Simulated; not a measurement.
Consider GeH2C (slab).

Input

```
crystal:
  lattice:
    - [3.2525142864, 0.0, 0.0]
    - [-1.6262571432, 2.8167599982, 0.0]
    - [0.0, 0.0, 24.0243772672]
  atoms:
    - { symbol: C, position: [0.3333333333, 0.6666666667, 0.2772449292] }
    - { symbol: Ge, position: [0.6666666667, 0.3333333333, 0.2516889414] }
    - { symbol: H, position: [0.3333333333, 0.6666666667, 0.3230963511] }
    - { symbol: H, position: [0.6666666667, 0.3333333333, 0.1873097458] }
    - { symbol: C, position: [0.3333333333, 1.1666666667, 0.5316610402] }
    - { symbol: Ge, position: [0.6666666667, 0.8333333333, 0.5061050524] }
    - { symbol: H, position: [0.3333333333, 1.1666666667, 0.5775124621] }
    - { symbol: H, position: [0.6666666667, 0.8333333333, 0.4417258568] }
basis:
  ecutwfc: 420
kpoints:
  mp_grid: { grid: [9, 9, 1] }
hamiltonian:
  xc: pbe
  dispersion: d3bj
scf:
  occupations: { method: gaussian, width: 0.05 }
output:
  forces: true
  eigenvalues: true
  write_density: true
  write_potential: true
  elf: true
  volumetric_format: npy
efield:
  axis: 3
  dipole_correction: true
  ramp_width: 0.04
```

Command:

```sh
dft run input.yaml --threads 1 --pin off --max-ram 3072MiB --backend cpu --events-out ev --progress --plain --runs-dir out
```

Computed with DFT PBE+D3(BJ), scalar-relativistic, plane waves, PAW.

Q: Predict the valence pseudo-density and electron localisation function between the atoms.

A: C–H (1.10 Å): ρ at the midpoint is about 1.9 e/Å³; the ELF climbs to about 1 towards the hydrogen, as it does in any bond to H (a covalent bond by its length).
Ge–H (1.55 Å): ρ at the midpoint is about 1.1 e/Å³; the ELF climbs to about 1 towards the hydrogen.
Ge–C (1.98 Å): ρ at the midpoint is about 0.83 e/Å³; the ELF peaks at about 0.90 in the valence shell of C, 0.7 Å from its nucleus, and is about 0.70 at the midpoint.

Q: Metal or insulator at this level of theory?

A: It is gapped, with a Kohn–Sham gap of 2.0 eV on the k-point mesh (the band edges may lie off the mesh, which would make the gap smaller).

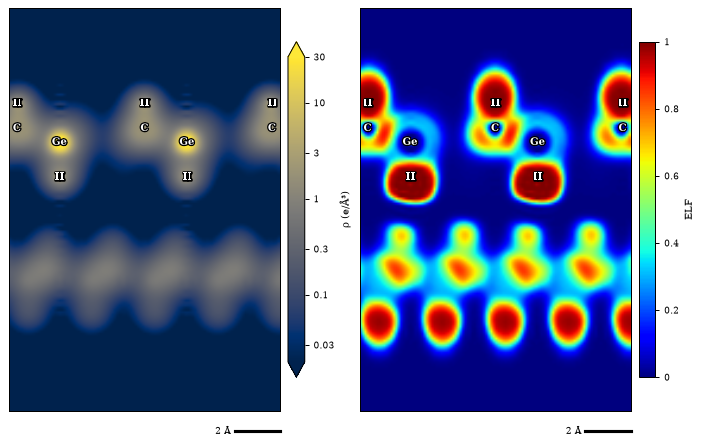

Computed valence pseudo-density and electron localisation function on the (110) plane of the calculation cell, a cut from vacuum to vacuum, in this order. Atoms just off the plane (C, 0.8 Å away and Ge, 0.8 Å away) can leave unmarked features too.

In a PAW calculation such maps are meaningful between the atoms, not at the nuclei.

Timing: the PBE+D3(BJ) single point behind this (8 atoms in its input) needed 21 s (wall time) on one thread of Intel Xeon Platinum 8259CL (Skylake/Cascade Lake), with a peak memory of 0.48 GiB. The host was shared, and the program was a development build.
